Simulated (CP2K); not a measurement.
# C2H5FSi (SMILES C=C(F)[SiH3]): PM6

Aim: the vertical ionisation energy of C2H5FSi at PM6, from 2 runs. 

Program for the calculation: CP2K 2026.2.

1 further run of the same task is left out (set aside as unsound or not needed).

### 1 The structure to begin with

C2H5FSi: 9 atoms, total charge 0, spin state singlet. As SMILES, `C=C(F)[SiH3]`. The coordinates come from a GFN2-xTB relaxation.

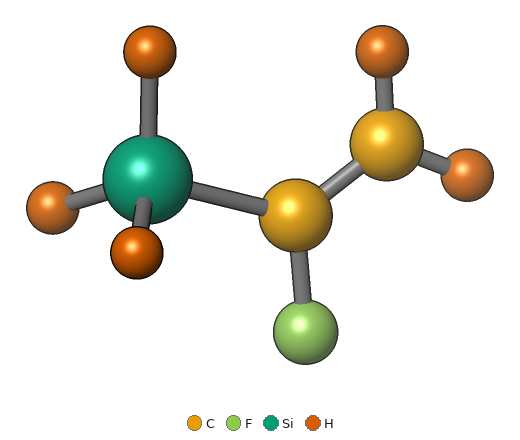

The structure, seen from a chosen angle (carbon amber, fluorine green, silicon teal, hydrogen orange).

### 2 Energy and gradient at PM6

File molecule.pdb:

```
HETATM    1 C    MOL A   1       0.420   1.229  -0.909  1.00  0.00           C
HETATM    2 C    MOL A   1       0.603   0.241  -0.050  1.00  0.00           C
HETATM    3 F    MOL A   1       1.861   0.040   0.431  1.00  0.00           F
HETATM    4 Si   MOL A   1      -0.667  -0.985   0.645  1.00  0.00          SI
HETATM    5 H    MOL A   1       1.225   1.868  -1.233  1.00  0.00           H
HETATM    6 H    MOL A   1      -0.558   1.420  -1.308  1.00  0.00           H
HETATM    7 H    MOL A   1      -1.953  -0.653   0.036  1.00  0.00           H
HETATM    8 H    MOL A   1      -0.232  -2.335   0.288  1.00  0.00           H
HETATM    9 H    MOL A   1      -0.698  -0.826   2.099  1.00  0.00           H
END
```

File job.inp:

```
&GLOBAL
 PROJECT job
 RUN_TYPE ENERGY_FORCE
 PRINT_LEVEL MEDIUM
&END

&FORCE_EVAL
 METHOD Quickstep
 &DFT
  &QS
   METHOD PM6
   EPS_DEFAULT 1.0E-10
   &SE
    &COULOMB
     CUTOFF [angstrom] 50
     RC_RANGE [angstrom] 0
    &END
    &EXCHANGE
     CUTOFF [angstrom] 50
     RC_RANGE [angstrom] 0
    &END
   &END
  &END
  &POISSON
   PERIODIC NONE
   POISSON_SOLVER ANALYTIC
  &END
  &SCF
   SCF_GUESS ATOMIC
   EPS_SCF 1.0E-07
   MAX_SCF 80
   ADDED_MOS 8
   &DIAGONALIZATION
    ALGORITHM STANDARD
   &END
   &MIXING
    METHOD DIRECT_P_MIXING
    ALPHA 0.4
   &END
  &END
  &PRINT
   &MOMENTS
    PERIODIC F
    REFERENCE COM
    MAX_MOMENT 1
   &END
   &MO ON
    ENERGIES T
    OCCUPATION_NUMBERS T
    NDIGITS 6
    &EACH
     QS_SCF 0
    &END
    ADD_LAST NUMERIC
   &END
   &HIRSHFELD OFF
   &END
  &END
 &END
 &SUBSYS
  &CELL
   ABC 15.8 16.2 15.4
   PERIODIC NONE
  &END
  &TOPOLOGY
   COORD_FILE_NAME molecule.pdb
   COORD_FILE_FORMAT PDB
   CONN_FILE_FORMAT OFF
   &CENTER_COORDINATES
   &END
  &END
 &END
 &PRINT
  &FORCES ON
  &END
 &END
&END
```

The run is started by

```
OMP_NUM_THREADS=1 cp2k.psmp -i job.inp -o job.out
```

Standard output:

```text
CP2K| version string:                                       CP2K version 2026.2
[...]
 GLOBAL| Method name                                                        CP2K
[...]
 GLOBAL| Run type                                                   ENERGY_FORCE
[...]
                             - Atoms:                                          9
[...]
                             - Spherical basis functions:                     26
[...]
 Number of electrons:                                                         24
[...]
     1 P_Mix/Diag. 0.40E+00    0.0     0.78773368       -26.1057141463 -2.61E+01
[...]
    20 DIIS/Diag.  0.48E-07    0.0     0.00000007       -31.4700592501 -2.49E-13
  *** SCF run converged in    20 steps ***
  Core-core repulsion energy [eV]:                           1360.53238675356897
  Core Hamiltonian energy [eV]:                             -1384.05850918786928
  Two-electron integral energy [eV]:                        -1665.63547961914446
  Electronic energy [eV]:                                   -2216.87624899744151
  Total energy [eV]:                                         -856.34386224387254
  Atomic reference energy [eV]:                               854.86094852332928
  Heat of formation [kcal/mol]:                               -34.19680549257318
[...]
 SE_DIPOLE| Moment [Debye]          1.73372941       0.08997335       0.35161895
 SE_DIPOLE| Derivative [a.u.]       0.00000000       0.00000000       0.00000000
 ENERGY| Total FORCE_EVAL ( QS ) energy [hartree]            -31.470059250130561
 FORCES| Atomic forces [hartree/bohr]
 FORCES|   Atom     x               y               z               |f|
 FORCES|      1  1.87066401E-03  3.19851995E-03 -1.93282559E-03   4.17920190E-03
 FORCES|      2  6.03797646E-03 -1.96401677E-02  1.78226815E-02   2.72000243E-02
 FORCES|      3 -6.93964340E-03  3.37586754E-03 -4.61139468E-03   8.98999961E-03
 FORCES|      4  9.54689157E-03  6.43380898E-03 -2.92052081E-03   1.18771410E-02
 FORCES|      5 -4.98599601E-04  4.86824955E-03 -4.20728789E-03   6.45365994E-03
 FORCES|      6 -2.78911272E-03  6.58010102E-03 -6.24483480E-03   9.49077662E-03
 FORCES|      7 -5.88338165E-03  5.93000085E-04 -1.95067537E-03   6.22663337E-03
 FORCES|      8  2.76035062E-04 -5.75947996E-03 -1.55704156E-03   5.97261945E-03
 FORCES|      9 -1.62082972E-03  3.50100513E-04  5.60189920E-03   5.84216860E-03
 FORCES| Sum    -1.38777878E-17  1.52655666E-16 -2.70616862E-16
 FORCES| Total atomic force                                       3.11014198E-16
[...]
```

Run time: 0.24 s. Hardware: 1 thread of Arm Neoverse V2, shared host.

### 3 The doublet cation at the same level

molecule.pdb is that of step 2.

File molecule.inp:

```
&GLOBAL
  PROJECT molecule
  RUN_TYPE ENERGY_FORCE
  PRINT_LEVEL MEDIUM
&END GLOBAL
&FORCE_EVAL
  METHOD QUICKSTEP
  &DFT
    CHARGE 1
    MULTIPLICITY 2
    SPIN_POLARIZED T
    &QS
      METHOD PM6
      EPS_DEFAULT 1.0E-10
      &SE
        &COULOMB
          CUTOFF [angstrom] 50
          RC_RANGE [angstrom] 0
        &END COULOMB
        &EXCHANGE
          CUTOFF [angstrom] 50
          RC_RANGE [angstrom] 0
        &END EXCHANGE
      &END SE
    &END QS
    &POISSON
      PERIODIC NONE
      POISSON_SOLVER ANALYTIC
    &END POISSON
    &SCF
      SCF_GUESS ATOMIC
      EPS_SCF 1.0E-07
      MAX_SCF 150
      &DIAGONALIZATION
        ALGORITHM STANDARD
      &END DIAGONALIZATION
      &MIXING
        METHOD DIRECT_P_MIXING
        ALPHA 0.4
      &END MIXING
    &END SCF
    &PRINT
      &MOMENTS
        PERIODIC F
        REFERENCE COM
        MAX_MOMENT 1
      &END MOMENTS
      &MO ON
        ENERGIES T
        OCCUPATION_NUMBERS T
        NDIGITS 6
        &EACH
          QS_SCF 0
        &END EACH
        ADD_LAST NUMERIC
      &END MO
      &HIRSHFELD OFF
      &END HIRSHFELD
    &END PRINT
  &END DFT
  &SUBSYS
    &CELL
      ABC [angstrom] 15.8 16.2 15.4
      PERIODIC NONE
    &END CELL
    &TOPOLOGY
      COORD_FILE_NAME molecule.pdb
      COORD_FILE_FORMAT PDB
      CONN_FILE_FORMAT OFF
      &CENTER_COORDINATES
      &END CENTER_COORDINATES
    &END TOPOLOGY
  &END SUBSYS
  &PRINT
    &FORCES ON
    &END FORCES
  &END PRINT
&END FORCE_EVAL
```

The run is started by

```
OMP_NUM_THREADS=1 cp2k.psmp molecule.inp > molecule.out
```

Standard output:

```text
CP2K| version string:                                       CP2K version 2026.2
[...]
 GLOBAL| Method name                                                        CP2K
[...]
 GLOBAL| Run type                                                   ENERGY_FORCE
[...]
                             - Atoms:                                          9
[...]
                             - Spherical basis functions:                     26
[...]
 Number of electrons:                                                         12
[...]
     1 P_Mix/Diag. 0.40E+00    0.0     0.38394424       -25.7352957293 -2.57E+01
[...]
    27 DIIS/Diag.  0.68E-07    0.0     0.00000006       -31.1003885768 -1.74E-13
  *** SCF run converged in    27 steps ***
  Core-core repulsion energy [eV]:                           1360.53238675356897
  Core Hamiltonian energy [eV]:                             -1343.10052663973920
  Two-electron integral energy [eV]:                        -1727.43294353218744
  Electronic energy [eV]:                                   -2206.81699840583315
  Total energy [eV]:                                         -846.28461165226383
  Atomic reference energy [eV]:                               854.86094852332928
  Heat of formation [kcal/mol]:                               197.77504230736150
[...]
 SE_DIPOLE| Moment [Debye]          1.42076334      -2.22494494       2.18032171
 SE_DIPOLE| Derivative [a.u.]       0.00000000       0.00000000       0.00000000
 ENERGY| Total FORCE_EVAL ( QS ) energy [hartree]            -31.100388576833161
 FORCES| Atomic forces [hartree/bohr]
 FORCES|   Atom     x               y               z               |f|
 FORCES|      1 -4.74814975E-03  7.36637917E-02 -6.16568399E-02   9.61793379E-02
 FORCES|      2  6.48534286E-02 -8.97055365E-02  9.01817902E-02   1.42778870E-01
 FORCES|      3 -3.58394237E-02  1.04886152E-02 -1.76691638E-02   4.13119195E-02
 FORCES|      4 -2.93739920E-02 -2.90017501E-02  1.64506249E-02   4.44359762E-02
 FORCES|      5  7.74145044E-03  1.38997616E-02 -9.59256020E-03   1.85782302E-02
 FORCES|      6 -1.38101098E-02  9.88320277E-03 -1.16296088E-02   2.05826293E-02
 FORCES|      7 -1.08511141E-03  5.85784102E-03 -5.09231042E-03   7.83730780E-03
 FORCES|      8  7.53193831E-03 -2.12998725E-03 -5.89664949E-03   9.79986814E-03
 FORCES|      9  4.72996938E-03  7.04406149E-03  4.90471757E-03   9.80039117E-03
 FORCES| Sum     2.35922393E-16  5.27355937E-16 -2.18575158E-16
 FORCES| Total atomic force                                       6.17688238E-16
[...]
```

Run time: 0.26 s. Hardware: 1 thread of Arm Neoverse V2, shared host.

### 4 What came out

At PM6:

| quantity | value |
| --- | --- |
| singlet C2H5FSi: total energy | -31.47006 Eh |
| singlet C2H5FSi: dipole moment | 1.77 D |
| singlet C2H5FSi: HOMO energy | -10.53 eV |
| singlet C2H5FSi: LUMO energy | 0.09 eV |
| singlet C2H5FSi: HOMO–LUMO gap | 10.62 eV |
| singlet C2H5FSi: heat of formation at this unrelaxed shape | -34.2 kcal/mol |
| singlet C2H5FSi: largest force on an atom | 1.399 eV/Å |
| doublet cation: total energy | -31.10039 Eh |
| doublet cation: HOMO energy (highest over α and β) | -16.16 eV |
| doublet cation: heat of formation at this unrelaxed shape | 197.8 kcal/mol |
| doublet cation: largest force on an atom | 7.342 eV/Å |
| vertical ionisation energy (to the doublet cation) | 10.059 eV |

What this shows: Removing an electron at fixed nuclei costs 10.06 eV (971 kJ/mol). The largest force (singlet C2H5FSi) is 1.40 eV/Å: the shape isn't a stationary point for this species at this level.
